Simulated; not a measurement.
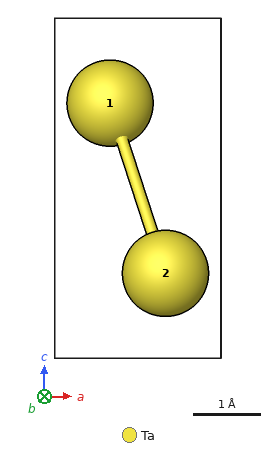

Solid Ta (built on the hcp type), before the relaxation. A ball-and-stick model of the cell of the calculation, seen along the b axis.

Method: DFT PBE, spin-orbit coupling, plane waves, PAW.

The input:
```yaml
crystal:
  lattice:
    - [2.9008443087, 0.0, 0.0]
    - [-1.4504221543, 2.5122048638, 0.0]
    - [0.0, 0.0, 5.1396264743]
  atoms:
    - { symbol: Ta, position: [0.3333333333, 0.6666666667, 0.75] }
    - { symbol: Ta, position: [0.6666666667, 0.3333333333, 0.25] }
basis:
  ecutwfc: 600
  ecutrho_ratio: 5
kpoints:
  mp_grid: { grid: [16, 16, 8] }
hamiltonian:
  xc: pbe
scf:
  occupations: { method: gaussian, width: 0.05 }
output:
  forces: true
  stress: true
  eigenvalues: true
  populations: true
magnetization:
  noncollinear: true
  spin_orbit: true
relax:
  f_tol: 0.02
  max_steps: 40
  cell: { stress_tol: 0.2, fix: [volume] }
```

Q: Predict the outcome.

A: Over 1 accepted move (3 points after the start) the energy falls by 1.0 meV per cell of the calculation. All forces vanish by symmetry, so only the cell relaxes. Pressure: −0.02 GPa at the start and −0.11 GPa at the end. The line search rejected the trial step at point 1 of the run. The SCF was repeated once at an unchanged geometry on a basis and grid sized afresh for the cell, which shifted the energy by less than 0.05 meV per cell of the calculation at most. The atoms keep their places relative to the cell (all moves are under 0.005 Å). The drawn cell changes at constant volume: a = b 2.901 → 2.909 Å (+0.3 %), c 5.140 → 5.112 Å (−0.5 %). Near-neighbour distances that change, for instance: Ta1–Ta2 3.067 → 3.058 Å, Ta1–Ta1 2.901 → 2.909 Å. The space group stays P6_3/mmc (No. 194).

Final geometry:

```
Ta
1.0
     2.90863    0.00000    0.00000
    -1.45432    2.51895    0.00000
     0.00000    0.00000    5.11215
Ta
2
Direct
  0.33333 0.66667 0.75000
  0.66667 0.33333 0.25000
```

The PBE fixed-volume relaxation with spin-orbit coupling behind this (2 atoms in its input) took 39 s (wall time) on 4 threads (processor not recorded). The program was a development build.
